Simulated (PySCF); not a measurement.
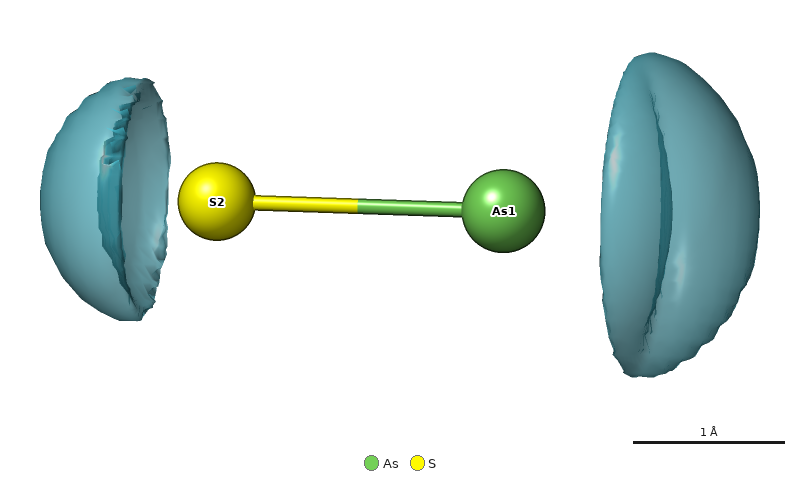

*AsS (charge +1). Isosurface of the ELF at 0.9 (cyan), seen from one side. Core shells and regions of very low density are left out.*

Method: PBE0/def2-SVP, non-relativistic Hamiltonian with scalar-relativistic core potentials where named, at a bond length of 1.950 Å (PySCF).

| atom | x (Å) | y (Å) | z (Å) |
| --- | --- | --- | --- |
| As | 0.0000 | 0.0000 | -0.5832 |
| S | 0.0000 | 0.0000 | 1.3668 |

Q: Describe the localisation domains.

A: The surface consists of one lobe on As, pointing away from the bonds (lone pairs) and one lobe on S, pointing away from the bonds (lone pairs, which may merge into one lobe).

Values along some short contacts:
As–S (1.95 Å): the ELF peaks at about 0.80 between the atoms, as expected for a covalent bond.
